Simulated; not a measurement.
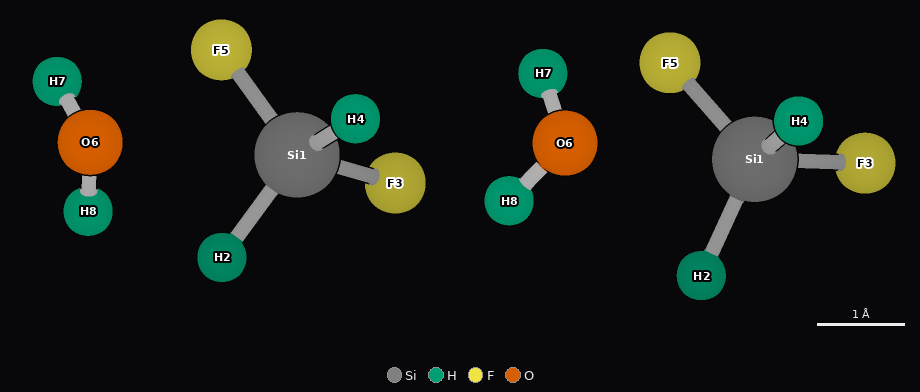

Two geometries of SiH$_{4}$OF$_{2}$, drawn at one scale. One is the start of a relaxation, the other its converged end. The picture is a ball-and-stick view, seen at a tilt.

The calculation used an electronic-structure code, RKS B3LYP-D4/6-31G*. Settings: no spin polarisation; force threshold 0.03 eV/Å; at most 50 steps.

Question: Which one is relaxed?

Answer: The right one is the relaxed one. The run was meant to prepare an end point of a later path (reaction) calculation, from a guessed geometry; whether the relaxed structure still is that end point isn't judged here. The atom that moves furthest after the best rigid fit is H8 (0.52 Å). Largest moves by element: H 0.52 Å, F 0.27 Å, O 0.18 Å, Si 0.06 Å. Among the contacts that change: Si1–O6 2.876 → 2.701 Å, O6–H8 0.987 → 0.970 Å, Si1–F5 1.607 → 1.616 Å, Si1–H2 1.468 → 1.477 Å. Among the angles between lasting bonds that change: H2–Si1–F5 108.1° → 110.6°. Over 9 accepted moves (11 points after the start) the energy falls by 3.47 kcal/mol. The largest force component goes from 0.83 to 0.019 eV/Å. The line search rejected the trial steps at points 3, 10 of the run, counted from 0.

Cost: the B3LYP-D4/6-31G* relaxation behind this (8 atoms in its input) took 19 s of wall time on 2 threads of Arm Neoverse V1, with a peak memory of 0.14 GiB. Command: `dft run input.yaml --threads 2 --pin off --max-ram 3072MiB --backend cpu --events-out ev --progress --plain --runs-dir out`. The host was shared, and the program was a development build.
